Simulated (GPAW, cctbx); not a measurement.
# Structure factors of FeO by PBE, LDA, RPBE and r²SCAN

FeO, cubic, space group Fm3̄m (No. 225); a = 4.322 Å. The same cell was run with PBE, LDA, RPBE and r²SCAN in GPAW, and the bars show how far three structure factors of the conventional cell lie from those by PBE. The geometry is the one relaxed with PBE. The run is spin-polarised and started ferromagnetic. Core electrons are frozen as in free atoms, for r²SCAN as in those by PBE.

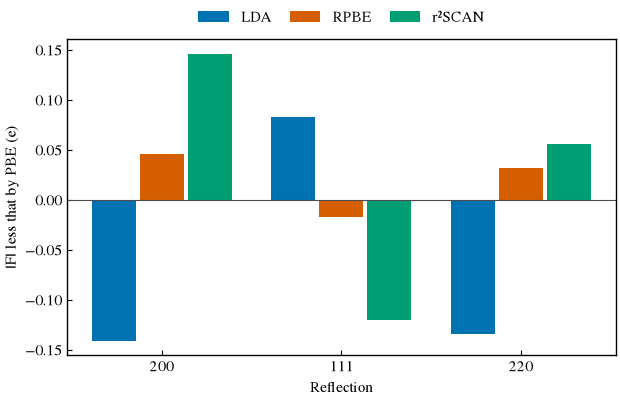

| functional | F(200) (e) | F(111) (e) | F(220) (e) |
| --- | --- | --- | --- |
| PBE | 96.906 | 56.734 | 78.722 |
| LDA | 96.765 | 56.817 | 78.588 |
| RPBE | 96.952 | 56.717 | 78.754 |
| r²SCAN | 97.052 | 56.614 | 78.778 |

The largest difference is 0.146 e, by r²SCAN on 200. For comparison, bonding itself changes |F| of 200 by 1.111 e with PBE, so the choice of functional is a small correction to it.

Unless a measurement is named, the values are calculated.

Run times and hardware (FeO), on shared hosts:

| program | run | level | atoms | k-mesh | cutoff | hardware | runs | wall time |
| --- | --- | --- | --- | --- | --- | --- | --- | --- |
| GPAW | SCF and density | PBE, spin-polarised | 2 | 8×8×8 | 550 eV | 4 MPI ranks of Arm Neoverse V1 | 1 | 8.2 s |
| cctbx | structure factors | – | – | – | – | 1 thread of Arm Neoverse V1 | 3 | 0.25 to 0.27 s each |
| GPAW | SCF and density | LDA, spin-polarised | 2 | 8×8×8 | 550 eV | 4 MPI ranks of Arm Neoverse V1 | 1 | 8.1 s |
| GPAW | SCF and density | RPBE, spin-polarised | 2 | 8×8×8 | 550 eV | 4 MPI ranks of Arm Neoverse V1 | 1 | 8.2 s |
| GPAW | SCF and density | r2SCAN, spin-polarised | 2 | 8×8×8 | 550 eV | 4 MPI ranks of Arm Neoverse V1 | 1 | 18 s |

Each time is that of one step. Some steps read the files of earlier runs, which need not all be listed here.
